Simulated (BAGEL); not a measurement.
# CH5ClSi ((chlorosilyl)methane): HF/def2-SVPD (density fitting with qzvpp-jkfit)

What is the energy change on altering one bond length of CH5ClSi ((chlorosilyl)methane) at HF/def2-SVPD (density fitting with qzvpp-jkfit)? 

The results are computed with BAGEL 1.2.2.

8 further runs of the same task are left out: 6 that didn't finish, 2 set aside as unsound or not needed.

### 1 Starting point

CH5ClSi has 8 atoms, charge 0, and is taken as a singlet. As SMILES, `C[SiH2]Cl`. The shape is that of a PBE0-D4/def2-TZVP optimisation.

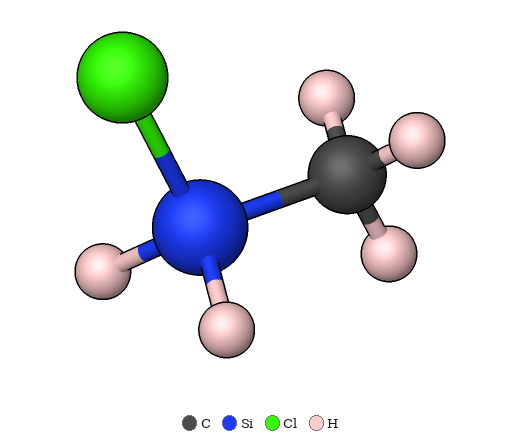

The structure, seen from a chosen angle (carbon dark grey, silicon blue, chlorine green, hydrogen pink).

### 2 A single-point energy at HF/def2-SVPD (density fitting with qzvpp-jkfit)

The input, input.json:

```json
{ "bagel": [

{
  "title": "molecule",
  "basis": "def2-svpd.json",
  "df_basis": "qzvpp-jkfit",
  "angstrom": "true",
  "geometry": [
    { "atom": "C", "xyz": [      -0.612000,       0.785400,      -0.173000 ] },
    { "atom": "Si", "xyz": [       0.439700,      -0.728800,       0.049300 ] },
    { "atom": "Cl", "xyz": [       1.888000,      -0.363900,       1.471100 ] },
    { "atom": "H", "xyz": [      -1.381300,       0.598900,      -0.927600 ] },
    { "atom": "H", "xyz": [      -0.006500,       1.632700,      -0.500600 ] },
    { "atom": "H", "xyz": [      -1.105800,       1.054800,       0.762800 ] },
    { "atom": "H", "xyz": [       1.139100,      -1.095500,      -1.206300 ] },
    { "atom": "H", "xyz": [      -0.361200,      -1.883600,       0.524300 ] }
  ]
},

{
  "title": "hf"
},

{
  "title": "print",
  "file": "orbitals.molden",
  "orbitals": "true"
}

]}
```

The basis set def2-SVPD is read from a file made from the Basis Set Exchange's data (not shown).

On the command line:

```
$ BAGEL_NUM_THREADS=1 BAGEL input.json > input.out
```

The log of the run:

```text
* using 1 threads per process

  ===============================================================
  ===============================================================

  *** Geometry ***

  { "atom" : "C", "xyz" : [     -1.156512,      1.484191,     -0.326923 ] },
  { "atom" : "Si", "xyz" : [      0.830913,     -1.377232,      0.093163 ] },
  { "atom" : "Cl", "xyz" : [      3.567803,     -0.687671,      2.779976 ] },
  { "atom" : "H", "xyz" : [     -2.610279,      1.131757,     -1.752910 ] },
  { "atom" : "H", "xyz" : [     -0.012283,      3.085356,     -0.945997 ] },
  { "atom" : "H", "xyz" : [     -2.089659,      1.993283,      1.441483 ] },
  { "atom" : "H", "xyz" : [      2.152587,     -2.070195,     -2.279577 ] },
  { "atom" : "H", "xyz" : [     -0.682569,     -3.559488,      0.990783 ] },

  Number of auxiliary basis functions:      421

  Since a DF basis is specified, we compute 2- and 3-index integrals:
    o Being stored without compression. Storage requirement is 0.041 GB

  Number of basis functions:      111
  Number of electrons      :       42

    * METHOD: MOLECULE                             0.20

  *** RHF ***

  === Nuclear Repulsion ===
   147.7059479230

      * DIIS with orbital gradients will be used.

  === RHF iteration (def2-svpd.json) ===
      0       -788.89493745          0.01253728           0.08
      1       -788.99950057          0.00560082           0.08
      2       -789.01571009          0.00116913           0.08
      3       -789.01684333          0.00015191           0.08
      4       -789.01686264          0.00004892           0.08
      5       -789.01686498          0.00001076           0.08
      6       -789.01686508          0.00000279           0.08
      7       -789.01686509          0.00000083           0.08
      8       -789.01686509          0.00000024           0.08
      9       -789.01686509          0.00000008           0.08
     10       -789.01686509          0.00000002           0.08
     11       -789.01686509          0.00000000           0.08
    * SCF iteration converged.

    * Permanent dipole moment:
           (    0.636479,    -0.147007,     0.485024) a.u.

    * METHOD: HF                                   1.09

    * METHOD: PRINT                                0.03

  ===============================================================
```

It took 1.5 s on 1 thread of Arm Neoverse V1, shared host; peak memory 0.13 GiB.

### 3 The distorted shape at the same level

The input, job.json:

```json
{ "bagel": [

{
  "title": "molecule",
  "basis": "def2-svpd.json",
  "df_basis": "qzvpp-jkfit",
  "angstrom": true,
  "geometry": [
    { "atom": "C", "xyz": [   -0.537942,    0.744997,   -0.313346 ] },
    { "atom": "Si", "xyz": [    0.513758,   -0.769203,   -0.091046 ] },
    { "atom": "Cl", "xyz": [    1.962058,   -0.404303,    1.330754 ] },
    { "atom": "H", "xyz": [   -1.307242,    0.558497,   -1.067946 ] },
    { "atom": "H", "xyz": [    0.067558,    1.592297,   -0.640946 ] },
    { "atom": "H", "xyz": [   -1.105800,    1.054800,    0.762800 ] },
    { "atom": "H", "xyz": [    1.213158,   -1.135903,   -1.346646 ] },
    { "atom": "H", "xyz": [   -0.287142,   -1.924003,    0.383954 ] }
  ]
},
{ "title": "hf" },
{ "title": "print", "file": "orbitals.molden", "orbitals": true }

]}
```

The basis set def2-SVPD is read from a file made from the Basis Set Exchange's data (not shown).

On the command line:

```
$ BAGEL_NUM_THREADS=1 BAGEL job.json > job.out
```

The log of the run:

```text
* using 1 threads per process

  ===============================================================
  ===============================================================

  *** Geometry ***

  { "atom" : "C", "xyz" : [     -1.016563,      1.407840,     -0.592138 ] },
  { "atom" : "Si", "xyz" : [      0.970862,     -1.453583,     -0.172052 ] },
  { "atom" : "Cl", "xyz" : [      3.707752,     -0.764022,      2.514761 ] },
  { "atom" : "H", "xyz" : [     -2.470329,      1.055406,     -2.018125 ] },
  { "atom" : "H", "xyz" : [      0.127666,      3.009005,     -1.211212 ] },
  { "atom" : "H", "xyz" : [     -2.089659,      1.993283,      1.441483 ] },
  { "atom" : "H", "xyz" : [      2.292536,     -2.146546,     -2.544792 ] },
  { "atom" : "H", "xyz" : [     -0.542620,     -3.635839,      0.725568 ] },

  Number of auxiliary basis functions:      421

  Since a DF basis is specified, we compute 2- and 3-index integrals:
    o Being stored without compression. Storage requirement is 0.041 GB

  Number of basis functions:      111
  Number of electrons      :       42

    * METHOD: MOLECULE                             0.20

  *** RHF ***

  === Nuclear Repulsion ===
   147.0931712988

      * DIIS with orbital gradients will be used.

  === RHF iteration (def2-svpd.json) ===
      0       -788.88759001          0.01185021           0.07
      1       -788.98690805          0.00534892           0.07
      2       -789.00238791          0.00117494           0.07
      3       -789.00355792          0.00016782           0.07
      4       -789.00358169          0.00005645           0.07
      5       -789.00358477          0.00001197           0.08
      6       -789.00358491          0.00000313           0.07
      7       -789.00358492          0.00000092           0.07
      8       -789.00358492          0.00000024           0.07
      9       -789.00358492          0.00000007           0.07
     10       -789.00358492          0.00000002           0.07
     11       -789.00358492          0.00000001           0.07
    * SCF iteration converged.

    * Permanent dipole moment:
           (    0.617016,    -0.135433,     0.515795) a.u.

    * METHOD: HF                                   1.07

    * METHOD: PRINT                                0.03

  ===============================================================
```

Wall time 1.4 s (1 thread of Arm Neoverse V1, shared host); peak memory 0.13 GiB.

### 4 Summary of results

Level: HF/def2-SVPD (density fitting with qzvpp-jkfit).

```
                                                         quantity          value
                                        first shape: total energy  -789.01687 Eh
                                       first shape: dipole moment         2.07 D
                                         first shape: HOMO energy      -12.02 eV
                                         first shape: LUMO energy        2.35 eV
                                       first shape: HOMO–LUMO gap       14.36 eV
                                    distorted shape: total energy  -789.00358 Eh
                                   distorted shape: dipole moment         2.07 D
                                     distorted shape: HOMO energy      -12.03 eV
                                     distorted shape: LUMO energy        2.32 eV
                                   distorted shape: HOMO–LUMO gap       14.35 eV
energy change with the C1–H6 bond stretched from 1.092 to 1.256 Å       0.361 eV
```

What this shows: With the C1–H6 bond stretched from 1.092 to 1.256 Å the energy rises by 0.36 eV (8.3 kcal/mol). The first shape isn't relaxed at this level, so the change isn't measured from a minimum.
